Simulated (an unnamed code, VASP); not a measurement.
**Ti35Mn: VASP beside the unnamed code**

One calculation is typed for both programs; each brings its own data sets and cutoff. How far apart do they land? The structure shown is the end of the VASP relaxation below.

Calculated with the unnamed code; plane waves, with VASP 6.6.1 beside it; single point at PBEsol.

In doubt: too few empty bands were carried, so the values of those runs are not to be relied on.

## 1. Starting point

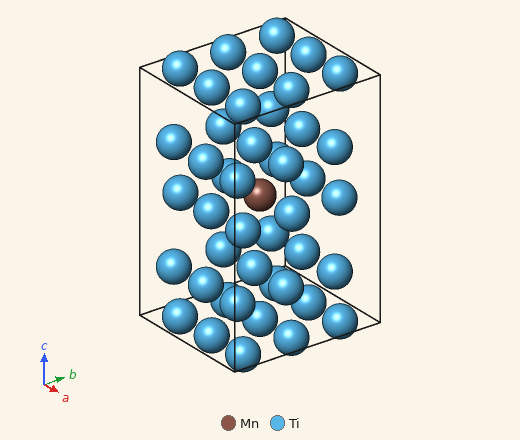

The starting structure, seen slightly off an axis (manganese brown, titanium blue). Some periodic images of atoms are drawn too.

The cell holds 36 atoms: 1 Mn and 35 Ti. Cell: a = 8.664 Å, b = 8.664 Å, c = 9.159 Å, α = 90.0°, β = 90.0°, γ = 120.0°. It derives from Ti. Nearest the centre at fractional (0.000, 0.000, 0.000): Mn1 at 0.00 Å, Ti35 at 2.80 Å, Ti36 at 2.80 Å, Ti19 at 2.80 Å, Ti24 at 2.80 Å, Ti20 at 2.80 Å, Ti23 at 2.80 Å, Ti17 at 2.86 Å.

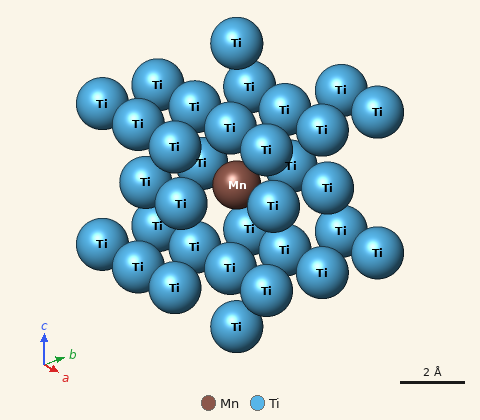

The atoms within 5 Å of the centre.

## 2. VASP: relaxation, PBEsol

This run makes the geometry at which the two programs are then compared.

Lines of VASP's logs that name or quote its potential files are left out.

INCAR reads:

```
SYSTEM = Ti35Mn
PREC = Normal
ENCUT = 300
EDIFF = 1E-05
NELM = 120
ISMEAR = 1
SIGMA = 0.2
LREAL = Auto
ALGO = Fast
GGA = PS
NBANDS = 104
ISPIN = 2
MAGMOM = 0.6 0 0 0 0 0 0 0 0 0 0 0 0 0 0 0 0 0 0 0 0 0 0.6 0 0 0 0 0 0 0 0 0 0 0 0.6 0.6
LASPH = .TRUE.
LMAXMIX = 4
LORBIT = 11
LWAVE = .FALSE.
LCHARG = .TRUE.
KPAR = 4
NCORE = 2
IBRION = 2
NSW = 50
ISIF = 2
EDIFFG = -0.03
POTIM = 0.4
MAXMIX = 40
ISYM = 2
```

POSCAR reads:

```
Ti35Mn
1.0
    8.6637890979      0.0000000000      0.0000000000
   -4.3318945491      7.5030614520      0.0000000000
    0.0000000000      0.0000000000      9.1594245262
Mn Ti
1 35
Direct
    0.0000000000      0.0000000000      0.0000000000
    0.0000000000      0.0000000000      0.5000000000
    0.0000000000      0.3333333300      0.0000000000
    0.0000000000      0.3333333300      0.5000000000
    0.0000000000      0.6666666700      0.0000000000
    0.0000000000      0.6666666700      0.5000000000
    0.3333333300      0.0000000000      0.0000000000
    0.3333333300      0.0000000000      0.5000000000
    0.3333333300      0.3333333300      0.0000000000
    0.3333333300      0.3333333300      0.5000000000
    0.3333333300      0.6666666700      0.0000000000
    0.3333333300      0.6666666700      0.5000000000
    0.6666666700      0.0000000000      0.0000000000
    0.6666666700      0.0000000000      0.5000000000
    0.6666666700      0.3333333300      0.0000000000
    0.6666666700      0.3333333300      0.5000000000
    0.6666666700      0.6666666700      0.0000000000
    0.6666666700      0.6666666700      0.5000000000
    0.1111111100      0.2222222200      0.2500000000
    0.1111111100      0.2222222200      0.7500000000
    0.1111111100      0.5555555600      0.2500000000
    0.1111111100      0.5555555600      0.7500000000
    0.1111111100      0.8888888900      0.2500000000
    0.1111111100      0.8888888900      0.7500000000
    0.4444444400      0.2222222200      0.2500000000
    0.4444444400      0.2222222200      0.7500000000
    0.4444444400      0.5555555600      0.2500000000
    0.4444444400      0.5555555600      0.7500000000
    0.4444444400      0.8888888900      0.2500000000
    0.4444444400      0.8888888900      0.7500000000
    0.7777777800      0.2222222200      0.2500000000
    0.7777777800      0.2222222200      0.7500000000
    0.7777777800      0.5555555600      0.2500000000
    0.7777777800      0.5555555600      0.7500000000
    0.7777777800      0.8888888900      0.2500000000
    0.7777777800      0.8888888900      0.7500000000
```

KPOINTS reads:

```
Automatic mesh
0
Gamma
5 5 4
0 0 0
```

The projector-augmented-wave data sets are Mn and Ti (PBE family, release 64).

Command:

```
$ mpirun -np 8 vasp_std
```

Numbers of over 12 decimals in the logs are rounded to 6 here.

Log:

```text
[banner, memory and clock lines left out]
running    8 mpi-ranks, on    1 nodes
[...]
|                                                                             |
|               ----> ADVICE to this user running VASP <----                  |
|                                                                             |
|     You enforced a specific xc type in the INCAR file but a different       |
|     [... a line on the potential file left out ...]
|     I HOPE YOU KNOW WHAT YOU ARE DOING!                                     |
|                                                                             |

 LDA part: xc-table for (Slater+PW92), standard interpolation
 POSCAR, INCAR and KPOINTS ok, starting setup
[...]
entering main loop
       N       E                     dE             d eps       ncg     rms          rms(c)
DAV:   1     0.436490735604E+03    0.43649E+03   -0.32534E+04 21216   0.798E+02
DAV:   2    -0.239758230253E+03   -0.67625E+03   -0.64608E+03 21216   0.224E+02
DAV:   3    -0.332486439528E+03   -0.92728E+02   -0.85197E+02 33816   0.751E+01
DAV:   4    -0.339817263824E+03   -0.73308E+01   -0.70294E+01 33336   0.236E+01
[...]
RMM:  32    -0.299055246474E+03   -0.87197E-05   -0.14053E-04 27796   0.245E-02    0.105E-01
RMM:  33    -0.299055262621E+03   -0.16147E-04   -0.14392E-04 27715   0.294E-02    0.578E-02
RMM:  34    -0.299055263069E+03   -0.44772E-06   -0.29941E-05 18838   0.159E-02
   1 F= -.29905526E+03 E0= -.29908190E+03  d E =-.299055E+03  mag=     3.6308
[... from here on, the cycles between the ionic steps are left out ...]
   2 F= -.29908221E+03 E0= -.29910895E+03  d E =-.269480E-01  mag=     3.6375
   3 F= -.29911489E+03 E0= -.29914032E+03  d E =-.596256E-01  mag=     3.6549
   4 F= -.29911487E+03 E0= -.29914036E+03  d E =-.596056E-01  mag=     3.6531
   5 F= -.29911790E+03 E0= -.29914330E+03  d E =-.303316E-02  mag=     3.6411
   6 F= -.29911912E+03 E0= -.29914442E+03  d E =-.424711E-02  mag=     3.6309
[...]
reached required accuracy - stopping structural energy minimisation
```

From OUTCAR (step 2):

```text
  Total       -3.4026141     -3.4031718     -4.6703797     -0.0001279     -0.0000310      0.0000619
  in kB       -9.1560619     -9.1575624    -12.5674802     -0.0003441     -0.0000836      0.0001666
  external PRESSURE =     -10.2937015 kB  Pullay stress =       0.0000000 kB

 POSITION                                       TOTAL-FORCE (eV/Angst)
 -----------------------------------------------------------------------------------
      0.00001      0.00000      9.15942         0.000035      0.000073      0.000177
     -4.33188      7.50305      4.57971        -0.000032     -0.000005     -0.000390
      7.20833      2.46432      9.15942        -0.014231     -0.012808      0.000470
     -1.43364      2.50004      4.57971         0.006070      0.019401     -0.000456
      5.73833      5.01046      0.00000        -0.018391     -0.006066      0.000391
     -2.88360      5.01148      4.57971         0.019697     -0.004557     -0.000369
      2.86186      0.02830      9.15942        -0.003832      0.018813      0.000409
     -1.44998      7.49459      4.57972         0.013628     -0.014889     -0.000386
      1.45545      2.46430      9.15942         0.014337     -0.012810      0.000496
      1.43363      2.50005      4.57972        -0.006080      0.019190     -0.000474
     -0.00003      5.00202      0.00000         0.000093      0.000146      0.000432
     -0.00003      5.00203      4.57971        -0.000021      0.000039     -0.000410
      5.80193      0.02832      9.15942         0.003798      0.018667      0.000504
      1.44997      7.49461      4.57972        -0.013636     -0.014946     -0.000477
[...]
-----------------------------------------------------------------------------------
    total drift:                                0.000024      0.000070     -0.000086

  FREE ENERGIE OF THE ION-ELECTRON SYSTEM (eV)
  ---------------------------------------------------
  free  energy   TOTEN  =      -299.1191157587 eV

  energy  without entropy=     -299.1950303040  energy(sigma->0) =     -299.14442061

 reached required accuracy - stopping structural energy minimisation

 magnetization (x)
# of ion       s       p       d       tot
------------------------------------------
    1        0.026   0.027   2.821   2.874
    2        0.001   0.011   0.073   0.086
    3       -0.003  -0.003   0.020   0.014
    4        0.001   0.005   0.040   0.045
    5       -0.003  -0.003   0.020   0.014
    6        0.001   0.005   0.039   0.045
    7       -0.003  -0.003   0.021   0.015
    8        0.001   0.005   0.040   0.045
    9       -0.003  -0.003   0.021   0.014
   10        0.001   0.005   0.040   0.045
   11        0.001   0.006  -0.000   0.007
   12       -0.000   0.004  -0.002   0.001
   13       -0.003  -0.003   0.021   0.015
[...]
--------------------------------------------------
tot          0.003   0.104   3.334   3.441

[... 1 further part left out ...]
```

[end of part 1 of 2]

[Lines on the potential files, build, host, timing and source positions are cut from VASP's logs without a mark.]

[Logs are printed without paths, hosts, clocks, repeated set-up lines and the standing remarks that a program may print on its own settings, such as how far it seeks lower states.]

[Hosts, paths, dates, database ids (printed as entryN), source tags and the programs' standing remarks are cut or masked in the printed files.]
